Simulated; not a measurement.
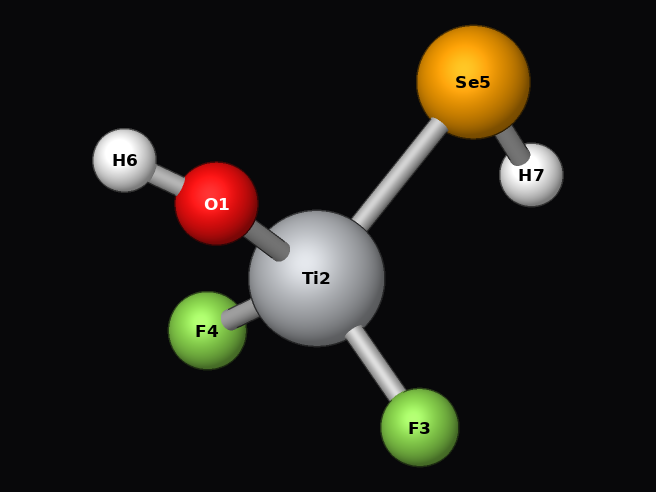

The questions are on Mulliken charges. The species is neutral and a spin singlet. The geometry was computed by an optimisation with PBE0-D4/def2-TZVP. No frequency run is at hand to confirm it as a minimum. Method: RKS ωB97M-V/def2-TZVPP.

Give the Mulliken charges atom by atom.

```csv
atom,value (e)
O1,−0.43
Ti2,1.00
F3,−0.35
F4,−0.35
Se5,−0.14
H6,0.19
H7,0.07
```

Mulliken values depend strongly on the basis set and can even reverse the polarity of a bond.

Timing: the wB97M-V/def2-TZVPP single point behind this (7 atoms in its input) needed 20 s of wall time on 2 threads of AMD EPYC 7R13. The host was shared with other jobs. The program was a development build.
